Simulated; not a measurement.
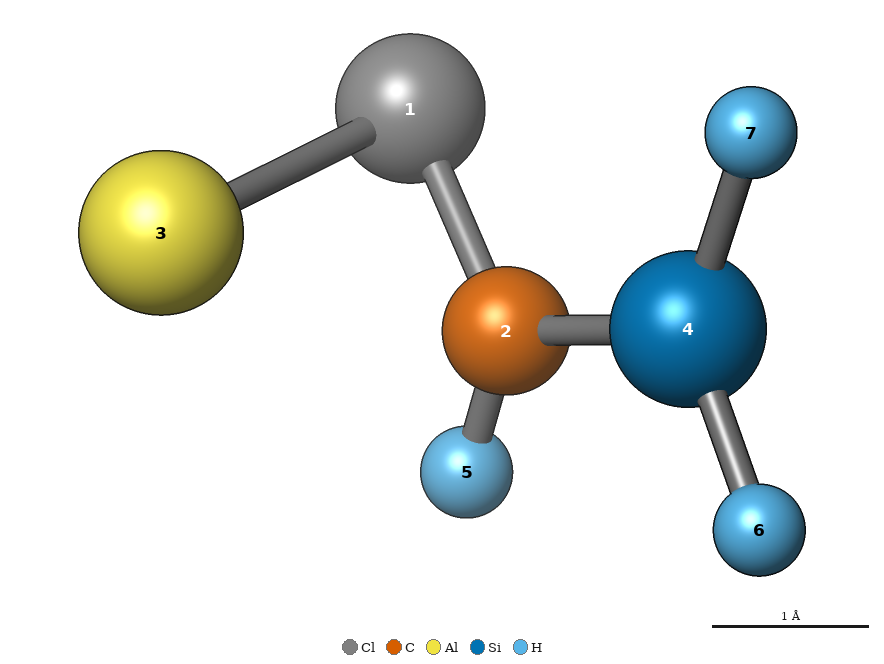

Orthographic view with a scale bar. Charge +1, singlet. The geometry was computed by an optimisation with PBE0-D4/def2-TZVP. No frequency run is at hand to confirm it as a minimum.

Give an XYZ file in the frame of the picture: x to the right, y up, z towards the viewer, origin at the mean of the atomic positions.

```xyz
7
CH3AlClSi
Cl  -0.80   1.27  -1.46
C   -0.18  -0.17  -0.67
Al  -2.41   0.47   0.38
Si   0.99  -0.15   0.60
H   -0.44  -1.08  -1.21
H    1.45  -1.45   1.13
H    1.39   1.11   1.24
```

The PBE0-D4/def2-TZVP run behind this (7 atoms in its input) took 38 s of wall time on 2 threads of Arm Neoverse V2. The host was shared, so the time is rough. The program was a development build.
